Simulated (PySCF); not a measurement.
**Run report: GeH$_{2}$SO, polarizability calculation**

GeH$_{2}$SO, SMILES [OH][Ge][SH], computed with HF/6-31G*, RHF (PySCF 2.14.0).

The geometry comes from this level: PBE0-D4/def2-TZVP.

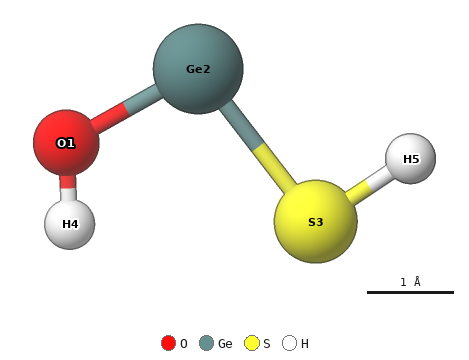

Fig. 1: The structure (ball-and-stick view, seen on its broad side; atoms are numbered from 1 in the order of the input). Sticks mark near contacts. Bond lengths as drawn: Ge–O 1.78 Å, Ge–S 2.26 Å, H–O 0.96 Å and H–S 1.34 Å.

Input file (input.py)
```python
import numpy
from pyscf import gto, scf
from pyscf.prop.polarizability import rhf

mol = gto.Mole()
mol.atom = '''
O       -1.346000      -1.001300       0.399800
Ge      -0.897400       0.628900      -0.164200
S        1.343300       0.336500      -0.206300
H       -0.632500      -1.625200       0.561400
H        1.582700       1.587400      -0.632100
'''
mol.max_memory = 1860
mol.spin = 0
mol.basis = '6-31g*'
mol.charge = 0
mol.verbose = 4
mol.build()

hf = scf.RHF(mol)
hf.conv_tol = 1e-10
hf.kernel()

e_final = hf.e_tot
print('E(%s) = %.9f' % ('HF', e_final))
pol = rhf.Polarizability(hf)
alpha = pol.polarizability()
print('isotropic polarizability %.4f bohr^3' % (numpy.trace(alpha) / 3))
alpha_w = pol.polarizability_with_freq(freq=0.0774)
beta = pol.hyper_polarizability()
```

Machine: 1 thread of Arm Neoverse V1, 24 GiB of memory available, shared host.

Launched with:
```bash
OMP_NUM_THREADS=1 python input.py
```

The program's output
```
PySCF version 2.14.0

[INPUT] num. atoms = 5
[INPUT] num. electrons = 58
[INPUT] charge = 0
[INPUT] spin (= nelec alpha-beta = 2S) = 0
[INPUT] symmetry False subgroup None
[INPUT] Mole.unit = angstrom
[INPUT] Symbol           X                Y                Z      unit          X                Y                Z       unit  Magmom
[INPUT]  1 O     -1.346000000000  -1.001300000000   0.399800000000 AA   -2.543571363665  -1.892182768527   0.755512504601 Bohr   0.0
[INPUT]  2 Ge    -0.897400000000   0.628900000000  -0.164200000000 AA   -1.695840224185   1.188448759739  -0.310293029654 Bohr   0.0
[INPUT]  3 S      1.343300000000   0.336500000000  -0.206300000000 AA    2.538469103128   0.635892840916  -0.389850499498 Bohr   0.0
[INPUT]  4 H     -0.632500000000  -1.625200000000   0.561400000000 AA   -1.195251773787  -3.071182897643   1.060892246331 Bohr   0.0
[INPUT]  5 H      1.582700000000   1.587400000000  -0.632100000000 AA    2.990869537349   2.999751250135  -1.194495883338 Bohr   0.0

nuclear repulsion = 246.184723634284
number of shells = 30
number of NR pGTOs = 181
number of NR cGTOs = 68
basis = 6-31g*
ecp = {}

******** <class 'pyscf.scf.hf.RHF'> ********
method = RHF
initial guess = minao
damping factor = 0
level_shift factor = 0
DIIS = <class 'pyscf.scf.diis.CDIIS'>
diis_start_cycle = 1
diis_space = 8
diis_damp = 0
SCF conv_tol = 1e-10
SCF conv_tol_grad = None
SCF max_cycles = 50
direct_scf = True
direct_scf_tol = 1e-13
Set gradient conv threshold to 1e-05
Initial guess from minao.
init E= -2547.94599695141
  HOMO = -0.254471807999759  LUMO = -0.021457531532822  gap/eV = 6.34064
cycle= 1 E= -2548.56893254123  delta_E= -0.623  |g|= 0.571  |ddm|= 2.16
  HOMO = -0.360051862801304  LUMO = 0.0179956262872367  gap/eV = 10.28720
cycle= 2 E= -2548.62021274786  delta_E= -0.0513  |g|= 0.404  |ddm|= 0.797
  HOMO = -0.355763024012901  LUMO = 0.0293199494917133  gap/eV = 10.47864
cycle= 3 E= -2548.65099678392  delta_E= -0.0308  |g|= 0.0461  |ddm|= 0.277
  HOMO = -0.355930894566483  LUMO = 0.0355387214004965  gap/eV = 10.65243
cycle= 4 E= -2548.65200797625  delta_E= -0.00101  |g|= 0.0139  |ddm|= 0.0904
  HOMO = -0.355907947894678  LUMO = 0.0348485278081392  gap/eV = 10.63303
cycle= 5 E= -2548.65215171788  delta_E= -0.000144  |g|= 0.00462  |ddm|= 0.0403
  HOMO = -0.356042192832726  LUMO = 0.0351020015096322  gap/eV = 10.64358
cycle= 6 E= -2548.65216893785  delta_E= -1.72e-05  |g|= 0.00186  |ddm|= 0.013
  HOMO = -0.356014257076893  LUMO = 0.0350690650704948  gap/eV = 10.64192
cycle= 7 E= -2548.65217184883  delta_E= -2.91e-06  |g|= 0.000652  |ddm|= 0.00547
  HOMO = -0.355954789233292  LUMO = 0.0350833028586677  gap/eV = 10.64069
cycle= 8 E= -2548.65217222111  delta_E= -3.72e-07  |g|= 0.000181  |ddm|= 0.00197
  HOMO = -0.355941373841316  LUMO = 0.0350895812280361  gap/eV = 10.64049
cycle= 9 E= -2548.65217226137  delta_E= -4.03e-08  |g|= 4.57e-05  |ddm|= 0.000649
  HOMO = -0.355931291136355  LUMO = 0.0350918107499658  gap/eV = 10.64028
cycle= 10 E= -2548.65217226392  delta_E= -2.55e-09  |g|= 1.18e-05  |ddm|= 0.000156
  HOMO = -0.355932283821578  LUMO = 0.0350905244819204  gap/eV = 10.64027
cycle= 11 E= -2548.65217226408  delta_E= -1.64e-10  |g|= 3.8e-06  |ddm|= 4.05e-05
  HOMO = -0.355931778880894  LUMO = 0.0350910036333199  gap/eV = 10.64027
cycle= 12 E= -2548.6521722641  delta_E= -1.41e-11  |g|= 1.86e-06  |ddm|= 1.06e-05
  HOMO = -0.355931907137415  LUMO = 0.0350909393292866  gap/eV = 10.64027
```

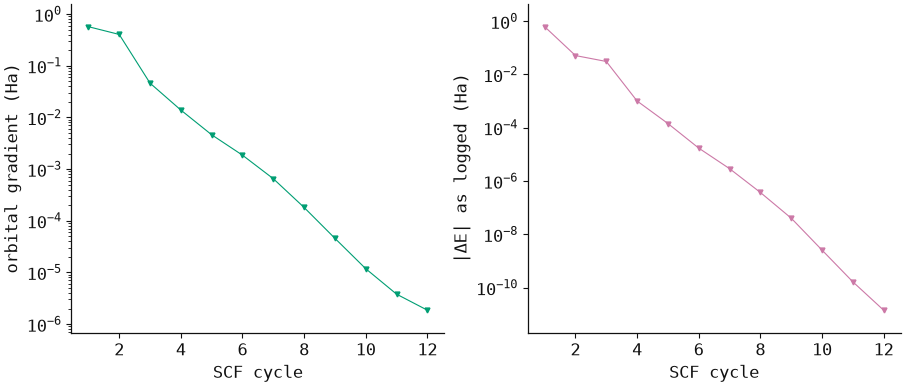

Fig. 2: Convergence of the self-consistent field: orbital gradient and size of the energy change against the SCF cycle. The residual falls at every step.

```
Extra cycle  E= -2548.6521722641  delta_E= -1.36e-12  |g|= 1.36e-06  |ddm|= 3.06e-06
converged SCF energy = -2548.6521722641
E(HF) = -2548.652172264
Isotropic polarizability 46.3221098611
Polarizability anisotropy 26.6791169276
isotropic polarizability 46.3221 bohr^3
```

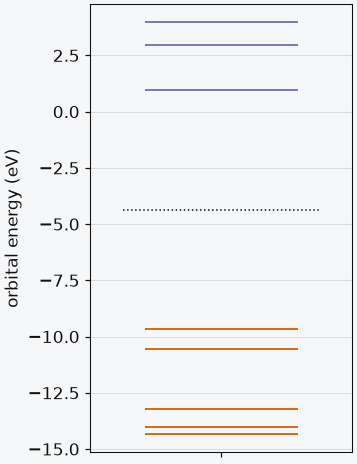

Fig. 3: Orbital energies near the frontier; the dotted line parts filled from empty levels, and levels within 0.02 eV of each other stand side by side. Highest filled −9.69 eV, lowest empty 0.95 eV, 10.64 eV apart.

Key numbers

```tsv
quantity	value
outcome	converged
total energy	−2548.652172 hartree
basis functions	68
HOMO	−9.69 eV
LUMO	0.95 eV
dipole moment	1.02 D
wall time	27 s
peak memory	0.13 GiB
```
